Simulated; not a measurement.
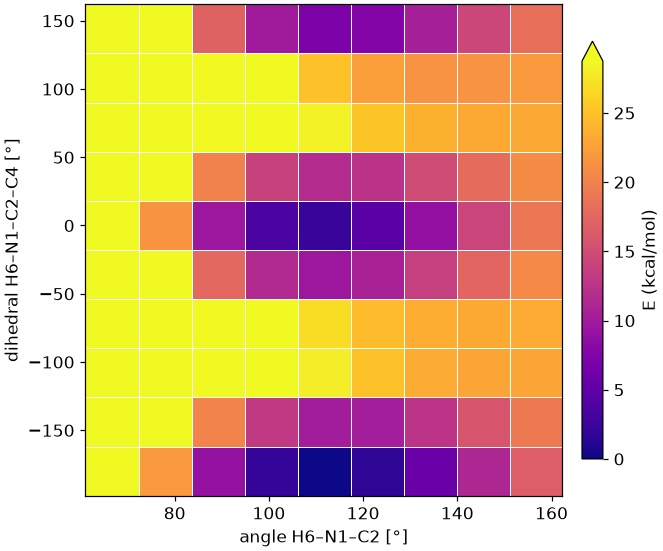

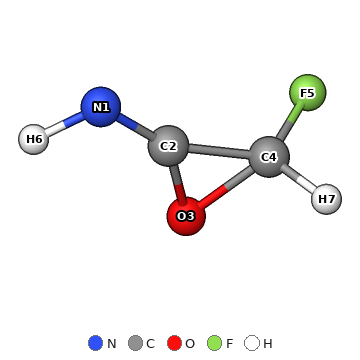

Energy landscape of C2H2FNO, SMILES N=C1OC1F. 
- Coordinates scanned: (1) angle H6–N1–C2; (2) dihedral H6–N1–C2–C4.
- Nothing is relaxed (all other coordinates rigid).
- Grid: 9 × 10 points.
- Points are written as (first, second).
- Energies are in kcal/mol, from the lowest grid point.
- Energies and slopes of some neighbouring points disagree (a jump in structure or state, or too coarse a mesh). The dihedral twists a double bond; near 90° a spin-restricted reference is unreliable.
- Level of theory: RKS r2SCAN-D4/def2-TZVP.

In the figure: one coloured cell a grid point, one colour for all values above the top of the scale. The second picture is the structure at the lowest point.

Summarise what can be read from the map.

The lowest grid point is at (111.7°, −180°). Some other grid points that lie below all their computed neighbours, which need not make them true minima: (111.7°, 0°) (2.3 kcal/mol higher). The highest grid point, (66.7°, −108°), lies 63.8 kcal/mol above the lowest.

The values on the grid:

| dihedral H6–N1–C2–C4 ↓, angle H6–N1–C2 → | 66.7 | 78.0 | 89.2 | 100.5 | 111.7 | 123.0 | 134.2 | 145.5 | 156.7 |
| --- | --- | --- | --- | --- | --- | --- | --- | --- | --- |
| 144 | 48.5 | 29.3 | 17.0 | 9.9 | 7.2 | 7.7 | 10.4 | 14.3 | 18.3 |
| 108 | 61.9 | 47.4 | 37.1 | 29.7 | 25.0 | 22.4 | 21.4 | 21.4 | 21.9 |
| 72 | 62.1 | 48.9 | 39.6 | 32.8 | 28.2 | 25.4 | 23.9 | 23.2 | 23.1 |
| 36 | 48.3 | 31.0 | 20.0 | 13.8 | 11.7 | 12.4 | 14.8 | 18.0 | 20.8 |
| 0 | 41.0 | 21.5 | 9.6 | 3.6 | 2.3 | 4.5 | 8.9 | 14.2 | 19.1 |
| −36 | 46.6 | 28.8 | 17.6 | 11.5 | 9.6 | 10.7 | 13.6 | 17.3 | 20.6 |
| −72 | 60.6 | 47.0 | 37.5 | 30.9 | 26.8 | 24.5 | 23.5 | 23.2 | 23.3 |
| −108 | 63.8 | 50.2 | 40.3 | 33.0 | 28.1 | 25.0 | 23.5 | 22.9 | 22.8 |
| −144 | 50.7 | 32.2 | 20.1 | 13.0 | 10.1 | 10.3 | 12.5 | 15.8 | 19.1 |
| −180 | 42.8 | 22.0 | 9.0 | 2.0 | 0.0 | 1.6 | 5.8 | 11.2 | 16.7 |

Each point was launched as `dft run input.yaml --threads 1 --pin off --max-ram 2560MiB --backend cpu --events-out ev --progress --plain --runs-dir out`. Time for the 90 points that were run: 12 min on 1 thread of Arm Neoverse V1, on a shared host.
